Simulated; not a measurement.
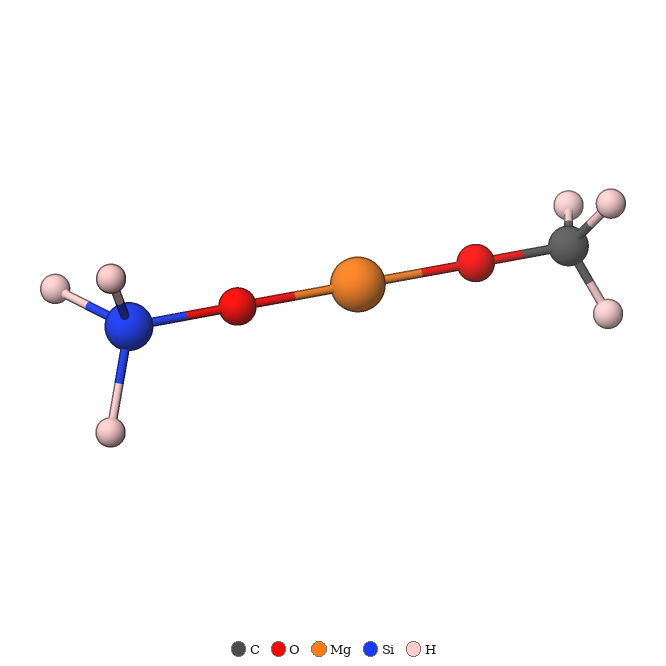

The structure as it stands in the input.

Input file:

```yaml
crystal:
  periodic: [false, false, false]
  atoms:
    - {symbol: C, position_ang: [-3.099434, 0.999147, -0.173269]}
    - {symbol: O, position_ang: [-1.790986, 0.575460, -0.101370]}
    - {symbol: Mg, position_ang: [-0.126627, 0.037712, -0.002872]}
    - {symbol: O, position_ang: [1.572643, -0.511538, 0.095754]}
    - {symbol: Si, position_ang: [3.103617, -1.006975, 0.176175]}
    - {symbol: H, position_ang: [-3.750512, 0.232755, -0.617082]}
    - {symbol: H, position_ang: [-3.505808, 1.234249, 0.820648]}
    - {symbol: H, position_ang: [-3.199595, 1.905240, -0.787433]}
    - {symbol: H, position_ang: [4.015951, -0.075816, -0.551395]}
    - {symbol: H, position_ang: [3.576512, -1.085555, 1.589983]}
    - {symbol: H, position_ang: [3.269739, -2.361780, -0.428538]}
basis:
  gaussian: {orbitals: def2-SVP}
hamiltonian: {xc: {name: BLYP}, dispersion: d4}
md: {timestep: 1 fs, n_steps: 20, ensemble: nvt_nose_hoover, temperature: 1500, initial_velocities: maxwell_boltzmann, seed: 141}
```

It was started with:

```sh
dft run in.yaml --threads 4 --pin off --events-out ev --progress --plain --max-ram 10444MiB
```

Output (its end):

```
mean field -18543.37951318 eV, -681.4566279551 hartree, gradient 1.1e-5 eV, S^2 0.000000; 1 other end points of the search recorded, 0 dependent functions left out
the calculation of the forces begins
reference -18543.37992103 eV, -681.4566429434 hartree; 27, 27 occupied and 81, 81 virtual orbitals, 1167 factors
md step    20: t =    20.00 fs  T =   976.1 K  F+E_penalty+E_count = -18543.75806433 eV  E_kin = 1.135551 eV  conserved = -18542.63738089 eV  (29 SCF iters, 51 dispersion substeps)
Total energy: -18543.75847219 eV, -681.4705544419 hartree
Atom 0 at    -3.102915     0.900518    -0.277108 Å, force    -1.616929    -0.000817     1.755352 eV/Å
Atom 1 at    -1.843547     0.460616    -0.014404 Å, force     2.075724    -0.156750     0.193292 eV/Å
Atom 2 at    -0.044539     0.225543    -0.041840 Å, force    -2.374731     0.546494    -0.100982 eV/Å
Atom 3 at     1.539146    -0.360177     0.334690 Å, force     3.542074    -1.629958    -0.399301 eV/Å
Atom 4 at     3.078629    -1.112987     0.093949 Å, force    -0.011738     0.452942     1.105422 eV/Å
Atom 5 at    -3.749720    -0.018932    -0.378216 Å, force    -0.220596     0.502027    -0.716253 eV/Å
Atom 6 at    -3.613468     1.361316     0.740668 Å, force     0.903561    -0.062674    -2.115514 eV/Å
Atom 7 at    -3.100964     1.575799    -1.193089 Å, force    -0.710792    -0.214336     0.732845 eV/Å
Atom 8 at     4.123301    -0.192423    -0.554912 Å, force    -0.493716     0.003732     0.259921 eV/Å
Atom 9 at     3.652259    -1.506801     1.523450 Å, force    -0.477378     0.227972    -1.077029 eV/Å
Atom 10 at     3.219199    -2.349522    -0.816550 Å, force    -0.615478     0.331368     0.362248 eV/Å
Dipole moment:    -0.082889     0.209374    -0.294021 e Å
```

The run converged.

Cost: the run behind this (11 atoms in its input) needed 25 s of wall time on 4 threads of Arm Neoverse V1. The host was shared, so the time is rough. The program was a development build.
